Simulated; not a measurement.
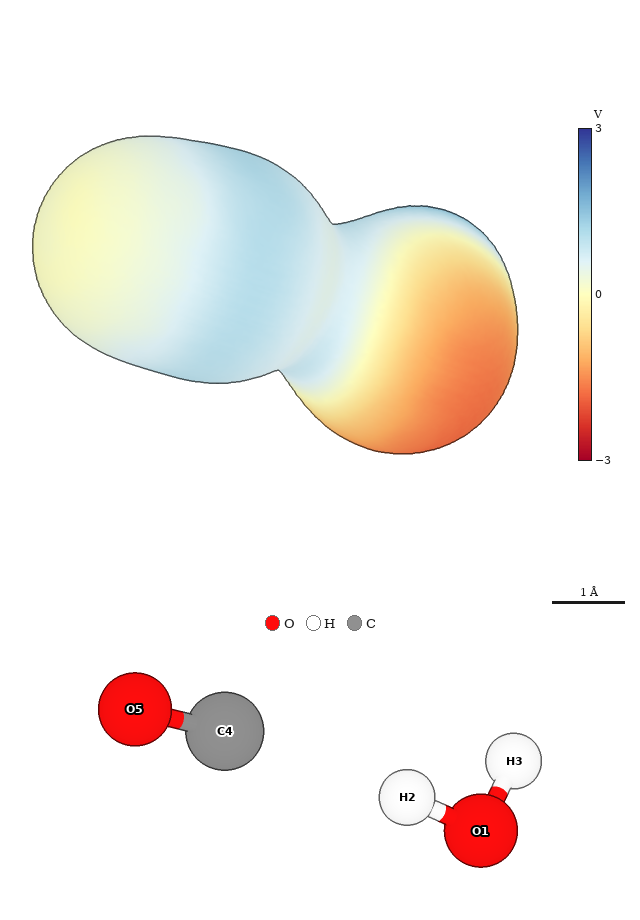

Figure. H2O···CO (SMILES O.[C-]#[O+]). The molecular electrostatic potential painted on the density surface at 0.002 e/bohr³, seen at a tilt; red is negative and blue positive. The bare structure is drawn below in the same view.

Geometry: PBE0-D4/def2-TZVP.

Method: RKS PBE0-D4/def2-TZVPPD.

```yaml
atoms:
  - { symbol: O, position_ang: [-0.2748, -0.0222, -1.6518] }
  - { symbol: H, position_ang: [-0.1710, -0.0209, -0.6954] }
  - { symbol: H, position_ang: [0.6117, -0.1329, -2.0006] }
  - { symbol: C, position_ang: [-0.0560, 0.0562, 1.6146] }
  - { symbol: O, position_ang: [-0.1100, 0.1198, 2.7330] }
```

Q: Which sites attract a positive test charge, and which a negative one?

A: A positive charge is drawn to the negative regions and a negative charge to the positive ones. The most negative region (about −1.8 V) lies over O1, the most positive (about +2.2 V) over H3. O1 is a likely acceptor of a hydrogen bond.

The PBE0-D4/def2-TZVPPD run behind this (5 atoms in its input) took 1.1 s (wall time) on 2 threads of Arm Neoverse V1. Launch command: `dft run in.yaml --threads 2 --pin off --events-out ev --progress --plain --max-ram 5222MiB`. The host was shared with other jobs. The program was a development build.
